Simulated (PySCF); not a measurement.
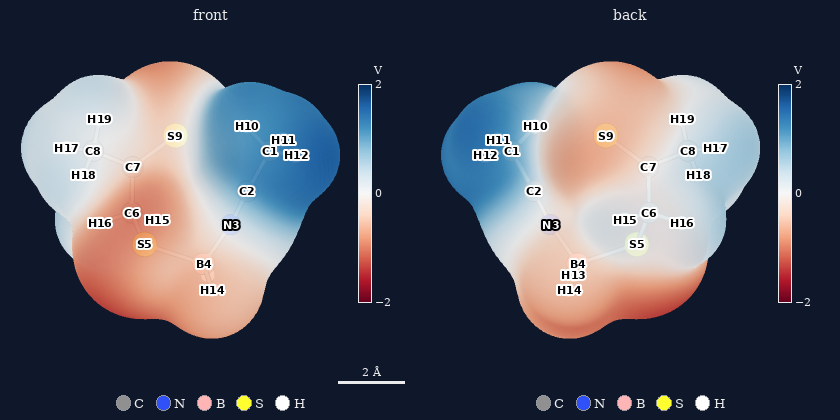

Figure. C5H10BNS2 (SMILES CC#[N+][BH2-]SCC(C)=S). The molecular electrostatic potential painted on the density surface at 0.001 e/bohr³, seen from the front and from behind; red is negative and blue positive.

Geometry: GFN2-xTB.

All numbers below come from PBE0/pcSseg-1, SCF density, gas phase, non-relativistic in PySCF 2.14.0.

```xyz
19

C    -2.8716    1.4168    0.1289
C    -2.1564    0.2838   -0.3489
N    -1.6242   -0.6442   -0.7700
B    -0.7563   -1.7481   -1.2238
S     1.0108   -0.9861   -1.2982
C     1.4919   -0.8946    0.4888
C     1.4082    0.5483    0.7843
C     2.5503    1.3930    0.3427
S     0.1055    1.2069    1.5214
H    -2.2039    2.2779    0.1588
H    -3.2250    1.2188    1.1407
H    -3.7170    1.6264   -0.5267
H    -0.8008   -2.6150   -0.4178
H    -1.0682   -2.0412   -2.3260
H     0.7954   -1.4946    1.0686
H     2.5069   -1.2834    0.5647
H     3.4221    1.1701    0.9609
H     2.8087    1.1548   -0.6885
H     2.3137    2.4500    0.4325
```

Describe the electrostatic potential map.

Answer. The most negative region (about −1.3 V) lies over S5, the most positive (about +1.6 V) over H12.

Time and hardware: the PBE0/pcSseg-1 NMR shielding run behind this (19 atoms in its input) needed 1.8 min of wall time on one thread of Arm Neoverse N1, with a peak memory of 1 GiB. The host was shared with other jobs.
